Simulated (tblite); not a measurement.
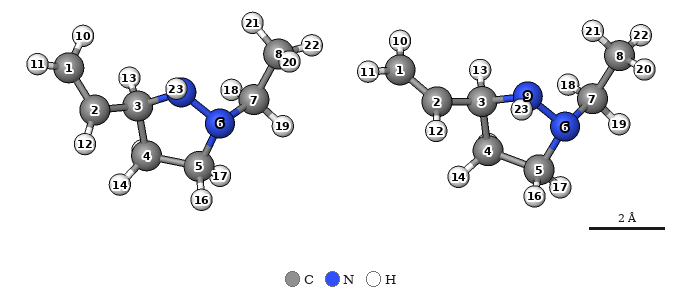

Two geometries of C7H14N2, drawn at one scale. One is the start of a relaxation, the other its converged end. A ball-and-stick model, seen at a tilt.

These are results of GFN2-xTB geometry optimisation, gas phase in tblite, not measurements. 

> Which one is relaxed?

The right one is the relaxed one. The energy falls by 0.737 eV in 125 geometry steps. An H atom moves most after the best rigid fit: 0.75 Å. By element the largest moves are H 0.75 Å, C 0.33 Å, N 0.27 Å. Near-neighbour distances that change, for instance: C–C 1.485 → 1.541 Å, C–N 1.431 → 1.476 Å, C–C 1.510 → 1.552 Å, C–H 1.118 → 1.089 Å. Bond angles that change, for instance: C–C–C 114.5° → 124.5°, N–N–H 115.4° → 107.1°, C–C–H 122.8° → 114.9°. Among other motions, torsion angles change about C–C by about 30°, C–N by about 20°, N–N by about 20°.
